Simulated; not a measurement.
# TaNH3BrCl4: molecular dynamics (part 1 of 3)

- system: TaNH3BrCl4
- method: RKS PBE/def2-SVP

It belongs to a series of runs on one base structure; here: dynamics from the highest image of the converged band. Figures and captions count atoms from 1; the log counts them from 0 in places.

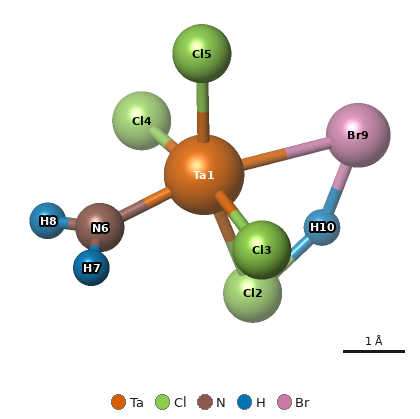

**Figure 1.** The starting structure (ball-and-stick view, seen at a tilt; atoms are numbered from 1 in the order of the input). Sticks mark near contacts. Bond lengths as drawn: Br–H 1.72 Å, Br–Ta 2.80 Å, Cl–H 1.57 Å, Cl–Ta 2.31 to 2.62 Å, H–N 1.03 Å and N–Ta 1.97 Å.

Input file:
```yaml
crystal:
  periodic: [false, false, false]
  atoms:
    - { symbol: Ta, position_ang: [-0.155775, 0.240714, 0.256992] }
    - { symbol: Cl, position_ang: [2.343784, -0.507736, 0.500915] }
    - { symbol: Cl, position_ang: [-0.345465, -0.231309, 2.544049] }
    - { symbol: Cl, position_ang: [0.296125, 0.42023, -2.034923] }
    - { symbol: Cl, position_ang: [-2.048019, 1.568028, 0.181428] }
    - { symbol: "N", position_ang: [-0.801996, -1.582278, -0.093522] }
    - { symbol: H, position_ang: [-1.084146, -2.246248, 0.637216] }
    - { symbol: H, position_ang: [-0.851484, -2.00979, -1.025848] }
    - { symbol: Br, position_ang: [1.394479, 2.505719, 0.794661] }
    - { symbol: H, position_ang: [2.303298, 1.04767, 0.715231] }
basis:
  gaussian: { orbitals: def2-SVP }
hamiltonian:
  xc: pbe
md:
  timestep: 0.5
  n_steps: 200
  ensemble: nve
  temperature: 100.0
  initial_velocities: maxwell_boltzmann
  seed: 10285
```

Run on 4 threads of Arm Neoverse V2, 24 GiB of memory available, shared host.

Command:
```bash
dft run input.yaml --threads 4 --pin off --max-ram 5120MiB --backend cpu --events-out ev --progress --plain --runs-dir out
```

The program's output:
```
Engine: dft, aarch64-unknown-linux-gnu
Functional definition: PBE
  parameter kappa = 0.804
  parameter beta = 0.06672455060314922
  exchange = pbe_x(kappa = kappa, mu = beta*pi^2/3)
  correlation = pbe_c(beta = beta)
1775 factors; their error is unknown
mean field evaluation 1: about -123168.7457 eV, gradient 6.7e1 eV
mean field evaluation 2: about -123049.3335 eV, gradient 2.2e2 eV
mean field evaluation 4: about -123172.6481 eV, gradient 4.9e1 eV
mean field evaluation 8: about -123178.3612 eV, gradient 3.8e-1 eV
mean field evaluation 16: about -123178.2271 eV, gradient 7.9e-3 eV
mean field -123178.22707925 eV, -4526.7163519615 hartree, gradient 3.1e-5 eV, S^2 0.000000; 0 other end points of the search recorded, 0 dependent functions left out
the calculation of the forces begins
reference -123178.22714433 eV, -4526.7163543529 hartree; 63, 63 occupied and 102, 102 virtual orbitals, 1775 factors
md step     0: t =     0.00 fs  T =   100.0 K  F+E_penalty+E_count = -123178.22707925 eV  E_kin = 0.103408 eV  conserved = -123178.12367125 eV  (34 SCF iters)
these checks for a lower state are left out or cut short: starts, cluster_reference, orbital_swaps, neighbouring_geometries, increment
1775 factors; their error is unknown
mean field -123178.22614102 eV, -4526.7163174822 hartree, gradient 1.5e-5 eV, S^2 0.000000; 0 other end points of the search recorded, 0 dependent functions left out
the calculation of the forces begins
reference -123178.22620610 eV, -4526.7163198735 hartree; 63, 63 occupied and 102, 102 virtual orbitals, 1775 factors
md step     1: t =     0.50 fs  T =    99.1 K  F+E_penalty+E_count = -123178.22614102 eV  E_kin = 0.102486 eV  conserved = -123178.12365494 eV  (35 SCF iters)
[... from here on the SCF iterations and repeated set-up lines of each step are left out, up to the last step ...]
md step     2: t =     1.00 fs  T =    96.7 K  F+E_penalty+E_count = -123178.22356563 eV  E_kin = 0.099959 eV  conserved = -123178.12360642 eV  (35 SCF iters)
md step     3: t =     1.50 fs  T =    93.4 K  F+E_penalty+E_count = -123178.22011633 eV  E_kin = 0.096570 eV  conserved = -123178.12354587 eV  (34 SCF iters)
md step     4: t =     2.00 fs  T =    90.2 K  F+E_penalty+E_count = -123178.21673688 eV  E_kin = 0.093236 eV  conserved = -123178.12350051 eV  (33 SCF iters)
md step     5: t =     2.50 fs  T =    87.7 K  F+E_penalty+E_count = -123178.21413187 eV  E_kin = 0.090641 eV  conserved = -123178.12349089 eV  (34 SCF iters)
md step     6: t =     3.00 fs  T =    86.0 K  F+E_penalty+E_count = -123178.21245244 eV  E_kin = 0.088933 eV  conserved = -123178.12351950 eV  (34 SCF iters)
md step     7: t =     3.50 fs  T =    84.8 K  F+E_penalty+E_count = -123178.21125831 eV  E_kin = 0.087689 eV  conserved = -123178.12356941 eV  (34 SCF iters)
md step     8: t =     4.00 fs  T =    83.3 K  F+E_penalty+E_count = -123178.20977610 eV  E_kin = 0.086162 eV  conserved = -123178.12361398 eV  (33 SCF iters)
md step     9: t =     4.50 fs  T =    80.9 K  F+E_penalty+E_count = -123178.20730882 eV  E_kin = 0.083678 eV  conserved = -123178.12363073 eV  (35 SCF iters)
md step    10: t =     5.00 fs  T =    77.3 K  F+E_penalty+E_count = -123178.20358474 eV  E_kin = 0.079973 eV  conserved = -123178.12361164 eV  (35 SCF iters)
md step    11: t =     5.50 fs  T =    72.8 K  F+E_penalty+E_count = -123178.19888975 eV  E_kin = 0.075326 eV  conserved = -123178.12356403 eV  (35 SCF iters)
md step    12: t =     6.00 fs  T =    68.1 K  F+E_penalty+E_count = -123178.19395449 eV  E_kin = 0.070448 eV  conserved = -123178.12350640 eV  (34 SCF iters)
md step    13: t =     6.50 fs  T =    64.0 K  F+E_penalty+E_count = -123178.18966980 eV  E_kin = 0.066210 eV  conserved = -123178.12346026 eV  (35 SCF iters)
md step    14: t =     7.00 fs  T =    61.2 K  F+E_penalty+E_count = -123178.18675664 eV  E_kin = 0.063316 eV  conserved = -123178.12344105 eV  (34 SCF iters)
md step    15: t =     7.50 fs  T =    60.0 K  F+E_penalty+E_count = -123178.18551650 eV  E_kin = 0.062062 eV  conserved = -123178.12345454 eV  (35 SCF iters)
md step    16: t =     8.00 fs  T =    60.2 K  F+E_penalty+E_count = -123178.18573937 eV  E_kin = 0.062245 eV  conserved = -123178.12349472 eV  (35 SCF iters)
md step    17: t =     8.50 fs  T =    61.2 K  F+E_penalty+E_count = -123178.18679808 eV  E_kin = 0.063252 eV  conserved = -123178.12354605 eV  (34 SCF iters)
md step    18: t =     9.00 fs  T =    62.2 K  F+E_penalty+E_count = -123178.18789537 eV  E_kin = 0.064307 eV  conserved = -123178.12358819 eV  (35 SCF iters)
md step    19: t =     9.50 fs  T =    62.6 K  F+E_penalty+E_count = -123178.18838308 eV  E_kin = 0.064780 eV  conserved = -123178.12360345 eV  (35 SCF iters)
md step    20: t =    10.00 fs  T =    62.3 K  F+E_penalty+E_count = -123178.18803599 eV  E_kin = 0.064452 eV  conserved = -123178.12358442 eV  (35 SCF iters)
md step    21: t =    10.50 fs  T =    61.5 K  F+E_penalty+E_count = -123178.18716192 eV  E_kin = 0.063623 eV  conserved = -123178.12353884 eV  (35 SCF iters)
md step    22: t =    11.00 fs  T =    60.9 K  F+E_penalty+E_count = -123178.18647504 eV  E_kin = 0.062987 eV  conserved = -123178.12348852 eV  (35 SCF iters)
md step    23: t =    11.50 fs  T =    61.2 K  F+E_penalty+E_count = -123178.18675751 eV  E_kin = 0.063298 eV  conserved = -123178.12345947 eV  (35 SCF iters)
md step    24: t =    12.00 fs  T =    62.8 K  F+E_penalty+E_count = -123178.18845687 eV  E_kin = 0.064988 eV  conserved = -123178.12346892 eV  (35 SCF iters)
md step    25: t =    12.50 fs  T =    65.7 K  F+E_penalty+E_count = -123178.19142418 eV  E_kin = 0.067909 eV  conserved = -123178.12351500 eV  (35 SCF iters)
md step    26: t =    13.00 fs  T =    69.0 K  F+E_penalty+E_count = -123178.19494321 eV  E_kin = 0.071366 eV  conserved = -123178.12357753 eV  (35 SCF iters)
md step    27: t =    13.50 fs  T =    72.0 K  F+E_penalty+E_count = -123178.19803938 eV  E_kin = 0.074410 eV  conserved = -123178.12362917 eV  (35 SCF iters)
md step    28: t =    14.00 fs  T =    73.7 K  F+E_penalty+E_count = -123178.19990205 eV  E_kin = 0.076253 eV  conserved = -123178.12364897 eV  (35 SCF iters)
md step    29: t =    14.50 fs  T =    74.1 K  F+E_penalty+E_count = -123178.20020885 eV  E_kin = 0.076577 eV  conserved = -123178.12363179 eV  (34 SCF iters)
md step    30: t =    15.00 fs  T =    73.1 K  F+E_penalty+E_count = -123178.19921236 eV  E_kin = 0.075624 eV  conserved = -123178.12358816 eV  (35 SCF iters)
md step    31: t =    15.50 fs  T =    71.6 K  F+E_penalty+E_count = -123178.19758226 eV  E_kin = 0.074044 eV  conserved = -123178.12353791 eV  (35 SCF iters)
md step    32: t =    16.00 fs  T =    70.2 K  F+E_penalty+E_count = -123178.19609806 eV  E_kin = 0.072597 eV  conserved = -123178.12350144 eV  (34 SCF iters)
md step    33: t =    16.50 fs  T =    69.5 K  F+E_penalty+E_count = -123178.19532872 eV  E_kin = 0.071836 eV  conserved = -123178.12349234 eV  (35 SCF iters)
md step    34: t =    17.00 fs  T =    69.5 K  F+E_penalty+E_count = -123178.19541740 eV  E_kin = 0.071904 eV  conserved = -123178.12351335 eV  (34 SCF iters)
md step    35: t =    17.50 fs  T =    70.1 K  F+E_penalty+E_count = -123178.19603825 eV  E_kin = 0.072483 eV  conserved = -123178.12355575 eV  (34 SCF iters)
md step    36: t =    18.00 fs  T =    70.5 K  F+E_penalty+E_count = -123178.19653235 eV  E_kin = 0.072930 eV  conserved = -123178.12360284 eV  (34 SCF iters)
md step    37: t =    18.50 fs  T =    70.1 K  F+E_penalty+E_count = -123178.19617211 eV  E_kin = 0.072537 eV  conserved = -123178.12363528 eV  (34 SCF iters)
md step    38: t =    19.00 fs  T =    68.5 K  F+E_penalty+E_count = -123178.19446529 eV  E_kin = 0.070827 eV  conserved = -123178.12363811 eV  (34 SCF iters)
md step    39: t =    19.50 fs  T =    65.5 K  F+E_penalty+E_count = -123178.19138618 eV  E_kin = 0.067779 eV  conserved = -123178.12360748 eV  (34 SCF iters)
md step    40: t =    20.00 fs  T =    61.8 K  F+E_penalty+E_count = -123178.18742973 eV  E_kin = 0.063876 eV  conserved = -123178.12355422 eV  (36 SCF iters)
md step    41: t =    20.50 fs  T =    58.0 K  F+E_penalty+E_count = -123178.18343689 eV  E_kin = 0.059936 eV  conserved = -123178.12350126 eV  (33 SCF iters)
md step    42: t =    21.00 fs  T =    54.9 K  F+E_penalty+E_count = -123178.18023876 eV  E_kin = 0.056765 eV  conserved = -123178.12347333 eV  (34 SCF iters)
md step    43: t =    21.50 fs  T =    53.0 K  F+E_penalty+E_count = -123178.17827639 eV  E_kin = 0.054792 eV  conserved = -123178.12348397 eV  (34 SCF iters)
md step    44: t =    22.00 fs  T =    52.1 K  F+E_penalty+E_count = -123178.17739438 eV  E_kin = 0.053867 eV  conserved = -123178.12352743 eV  (34 SCF iters)
md step    45: t =    22.50 fs  T =    51.6 K  F+E_penalty+E_count = -123178.17692930 eV  E_kin = 0.053348 eV  conserved = -123178.12358152 eV  (35 SCF iters)
md step    46: t =    23.00 fs  T =    50.7 K  F+E_penalty+E_count = -123178.17605041 eV  E_kin = 0.052431 eV  conserved = -123178.12361928 eV  (35 SCF iters)
md step    47: t =    23.50 fs  T =    48.9 K  F+E_penalty+E_count = -123178.17417210 eV  E_kin = 0.050549 eV  conserved = -123178.12362323 eV  (35 SCF iters)
md step    48: t =    24.00 fs  T =    46.1 K  F+E_penalty+E_count = -123178.17122990 eV  E_kin = 0.047638 eV  conserved = -123178.12359189 eV  (35 SCF iters)
md step    49: t =    24.50 fs  T =    42.7 K  F+E_penalty+E_count = -123178.16770729 eV  E_kin = 0.044168 eV  conserved = -123178.12353888 eV  (35 SCF iters)
md step    50: t =    25.00 fs  T =    39.6 K  F+E_penalty+E_count = -123178.16442919 eV  E_kin = 0.040944 eV  conserved = -123178.12348552 eV  (35 SCF iters)
md step    51: t =    25.50 fs  T =    37.5 K  F+E_penalty+E_count = -123178.16223422 eV  E_kin = 0.038784 eV  conserved = -123178.12345067 eV  (35 SCF iters)
md step    52: t =    26.00 fs  T =    37.0 K  F+E_penalty+E_count = -123178.16167056 eV  E_kin = 0.038225 eV  conserved = -123178.12344571 eV  (35 SCF iters)
md step    53: t =    26.50 fs  T =    38.1 K  F+E_penalty+E_count = -123178.16281837 eV  E_kin = 0.039348 eV  conserved = -123178.12347048 eV  (34 SCF iters)
md step    54: t =    27.00 fs  T =    40.4 K  F+E_penalty+E_count = -123178.16529149 eV  E_kin = 0.041777 eV  conserved = -123178.12351451 eV  (35 SCF iters)
md step    55: t =    27.50 fs  T =    43.4 K  F+E_penalty+E_count = -123178.16840233 eV  E_kin = 0.044841 eV  conserved = -123178.12356097 eV  (35 SCF iters)
md step    56: t =    28.00 fs  T =    46.3 K  F+E_penalty+E_count = -123178.17142823 eV  E_kin = 0.047836 eV  conserved = -123178.12359223 eV  (35 SCF iters)
md step    57: t =    28.50 fs  T =    48.6 K  F+E_penalty+E_count = -123178.17388845 eV  E_kin = 0.050292 eV  conserved = -123178.12359628 eV  (35 SCF iters)
md step    58: t =    29.00 fs  T =    50.4 K  F+E_penalty+E_count = -123178.17572997 eV  E_kin = 0.052158 eV  conserved = -123178.12357220 eV  (35 SCF iters)
md step    59: t =    29.50 fs  T =    52.0 K  F+E_penalty+E_count = -123178.17733609 eV  E_kin = 0.053804 eV  conserved = -123178.12353254 eV  (35 SCF iters)
md step    60: t =    30.00 fs  T =    54.0 K  F+E_penalty+E_count = -123178.17932675 eV  E_kin = 0.055827 eV  conserved = -123178.12349929 eV  (35 SCF iters)
md step    61: t =    30.50 fs  T =    56.8 K  F+E_penalty+E_count = -123178.18221590 eV  E_kin = 0.058722 eV  conserved = -123178.12349383 eV  (35 SCF iters)
md step    62: t =    31.00 fs  T =    60.5 K  F+E_penalty+E_count = -123178.18608367 eV  E_kin = 0.062559 eV  conserved = -123178.12352497 eV  (35 SCF iters)
md step    63: t =    31.50 fs  T =    64.7 K  F+E_penalty+E_count = -123178.19044439 eV  E_kin = 0.066862 eV  conserved = -123178.12358278 eV  (35 SCF iters)
md step    64: t =    32.00 fs  T =    68.4 K  F+E_penalty+E_count = -123178.19439927 eV  E_kin = 0.070756 eV  conserved = -123178.12364322 eV  (34 SCF iters)
md step    65: t =    32.50 fs  T =    70.9 K  F+E_penalty+E_count = -123178.19700426 eV  E_kin = 0.073323 eV  conserved = -123178.12368114 eV  (34 SCF iters)
md step    66: t =    33.00 fs  T =    71.5 K  F+E_penalty+E_count = -123178.19766136 eV  E_kin = 0.073979 eV  conserved = -123178.12368197 eV  (34 SCF iters)
md step    67: t =    33.50 fs  T =    70.3 K  F+E_penalty+E_count = -123178.19634432 eV  E_kin = 0.072696 eV  conserved = -123178.12364815 eV  (34 SCF iters)
md step    68: t =    34.00 fs  T =    67.7 K  F+E_penalty+E_count = -123178.19356741 eV  E_kin = 0.069972 eV  conserved = -123178.12359562 eV  (34 SCF iters)
md step    69: t =    34.50 fs  T =    64.4 K  F+E_penalty+E_count = -123178.19014150 eV  E_kin = 0.066596 eV  conserved = -123178.12354549 eV  (34 SCF iters)
md step    70: t =    35.00 fs  T =    61.2 K  F+E_penalty+E_count = -123178.18684536 eV  E_kin = 0.063330 eV  conserved = -123178.12351525 eV  (34 SCF iters)
md step    71: t =    35.50 fs  T =    58.6 K  F+E_penalty+E_count = -123178.18415200 eV  E_kin = 0.060639 eV  conserved = -123178.12351258 eV  (34 SCF iters)
md step    72: t =    36.00 fs  T =    56.6 K  F+E_penalty+E_count = -123178.18210595 eV  E_kin = 0.058572 eV  conserved = -123178.12353390 eV  (35 SCF iters)
md step    73: t =    36.50 fs  T =    54.9 K  F+E_penalty+E_count = -123178.18037666 eV  E_kin = 0.056810 eV  conserved = -123178.12356688 eV  (35 SCF iters)
md step    74: t =    37.00 fs  T =    53.0 K  F+E_penalty+E_count = -123178.17845250 eV  E_kin = 0.054858 eV  conserved = -123178.12359496 eV  (35 SCF iters)
md step    75: t =    37.50 fs  T =    50.6 K  F+E_penalty+E_count = -123178.17590219 eV  E_kin = 0.052299 eV  conserved = -123178.12360293 eV  (35 SCF iters)
md step    76: t =    38.00 fs  T =    47.4 K  F+E_penalty+E_count = -123178.17261358 eV  E_kin = 0.049031 eV  conserved = -123178.12358252 eV  (35 SCF iters)
md step    77: t =    38.50 fs  T =    43.9 K  F+E_penalty+E_count = -123178.16891978 eV  E_kin = 0.045383 eV  conserved = -123178.12353678 eV  (35 SCF iters)
md step    78: t =    39.00 fs  T =    40.7 K  F+E_penalty+E_count = -123178.16554545 eV  E_kin = 0.042064 eV  conserved = -123178.12348102 eV  (35 SCF iters)
md step    79: t =    39.50 fs  T =    38.6 K  F+E_penalty+E_count = -123178.16336431 eV  E_kin = 0.039927 eV  conserved = -123178.12343778 eV  (35 SCF iters)
md step    80: t =    40.00 fs  T =    38.3 K  F+E_penalty+E_count = -123178.16304914 eV  E_kin = 0.039623 eV  conserved = -123178.12342649 eV  (35 SCF iters)
md step    81: t =    40.50 fs  T =    40.0 K  F+E_penalty+E_count = -123178.16477461 eV  E_kin = 0.041322 eV  conserved = -123178.12345273 eV  (35 SCF iters)
md step    82: t =    41.00 fs  T =    43.2 K  F+E_penalty+E_count = -123178.16813416 eV  E_kin = 0.044630 eV  conserved = -123178.12350419 eV  (35 SCF iters)
md step    83: t =    41.50 fs  T =    47.2 K  F+E_penalty+E_count = -123178.17232939 eV  E_kin = 0.048772 eV  conserved = -123178.12355698 eV  (35 SCF iters)
md step    84: t =    42.00 fs  T =    51.2 K  F+E_penalty+E_count = -123178.17653722 eV  E_kin = 0.052949 eV  conserved = -123178.12358834 eV  (35 SCF iters)
md step    85: t =    42.50 fs  T =    54.8 K  F+E_penalty+E_count = -123178.18026096 eV  E_kin = 0.056674 eV  conserved = -123178.12358723 eV  (35 SCF iters)
md step    86: t =    43.00 fs  T =    58.0 K  F+E_penalty+E_count = -123178.18349588 eV  E_kin = 0.059935 eV  conserved = -123178.12356087 eV  (35 SCF iters)
md step    87: t =    43.50 fs  T =    61.0 K  F+E_penalty+E_count = -123178.18663893 eV  E_kin = 0.063113 eV  conserved = -123178.12352613 eV  (35 SCF iters)
md step    88: t =    44.00 fs  T =    64.5 K  F+E_penalty+E_count = -123178.19022405 eV  E_kin = 0.066721 eV  conserved = -123178.12350285 eV  (35 SCF iters)
md step    89: t =    44.50 fs  T =    68.8 K  F+E_penalty+E_count = -123178.19461359 eV  E_kin = 0.071109 eV  conserved = -123178.12350474 eV  (34 SCF iters)
md step    90: t =    45.00 fs  T =    73.7 K  F+E_penalty+E_count = -123178.19978409 eV  E_kin = 0.076250 eV  conserved = -123178.12353415 eV  (34 SCF iters)
md step    91: t =    45.50 fs  T =    79.0 K  F+E_penalty+E_count = -123178.20528228 eV  E_kin = 0.081699 eV  conserved = -123178.12358330 eV  (34 SCF iters)
md step    92: t =    46.00 fs  T =    83.9 K  F+E_penalty+E_count = -123178.21034750 eV  E_kin = 0.086710 eV  conserved = -123178.12363737 eV  (34 SCF iters)
md step    93: t =    46.50 fs  T =    87.5 K  F+E_penalty+E_count = -123178.21414696 eV  E_kin = 0.090467 eV  conserved = -123178.12367950 eV  (34 SCF iters)
md step    94: t =    47.00 fs  T =    89.3 K  F+E_penalty+E_count = -123178.21604238 eV  E_kin = 0.092347 eV  conserved = -123178.12369554 eV  (34 SCF iters)
md step    95: t =    47.50 fs  T =    89.1 K  F+E_penalty+E_count = -123178.21580651 eV  E_kin = 0.092127 eV  conserved = -123178.12367975 eV  (34 SCF iters)
md step    96: t =    48.00 fs  T =    87.1 K  F+E_penalty+E_count = -123178.21371196 eV  E_kin = 0.090074 eV  conserved = -123178.12363749 eV  (34 SCF iters)
md step    97: t =    48.50 fs  T =    84.0 K  F+E_penalty+E_count = -123178.21044582 eV  E_kin = 0.086862 eV  conserved = -123178.12358367 eV  (34 SCF iters)
md step    98: t =    49.00 fs  T =    80.6 K  F+E_penalty+E_count = -123178.20686409 eV  E_kin = 0.083325 eV  conserved = -123178.12353942 eV  (34 SCF iters)
md step    99: t =    49.50 fs  T =    77.5 K  F+E_penalty+E_count = -123178.20366820 eV  E_kin = 0.080147 eV  conserved = -123178.12352081 eV  (34 SCF iters)
md step   100: t =    50.00 fs  T =    75.1 K  F+E_penalty+E_count = -123178.20115877 eV  E_kin = 0.077628 eV  conserved = -123178.12353058 eV  (33 SCF iters)
md step   101: t =    50.50 fs  T =    73.1 K  F+E_penalty+E_count = -123178.19919589 eV  E_kin = 0.075640 eV  conserved = -123178.12355599 eV  (33 SCF iters)
md step   102: t =    51.00 fs  T =    71.4 K  F+E_penalty+E_count = -123178.19739316 eV  E_kin = 0.073816 eV  conserved = -123178.12357672 eV  (35 SCF iters)
md step   103: t =    51.50 fs  T =    69.5 K  F+E_penalty+E_count = -123178.19543254 eV  E_kin = 0.071857 eV  conserved = -123178.12357597 eV  (35 SCF iters)
md step   104: t =    52.00 fs  T =    67.5 K  F+E_penalty+E_count = -123178.19332235 eV  E_kin = 0.069772 eV  conserved = -123178.12355003 eV  (35 SCF iters)
md step   105: t =    52.50 fs  T =    65.7 K  F+E_penalty+E_count = -123178.19145673 eV  E_kin = 0.067947 eV  conserved = -123178.12350965 eV  (35 SCF iters)
md step   106: t =    53.00 fs  T =    64.8 K  F+E_penalty+E_count = -123178.19045536 eV  E_kin = 0.066982 eV  conserved = -123178.12347346 eV  (35 SCF iters)
```

Cost: the PBE/def2-SVP dynamics run behind this (10 atoms in its input) took 11 min of wall time on 4 threads of Arm Neoverse V2. The machine was shared, so the time is rough. The program was a development build.
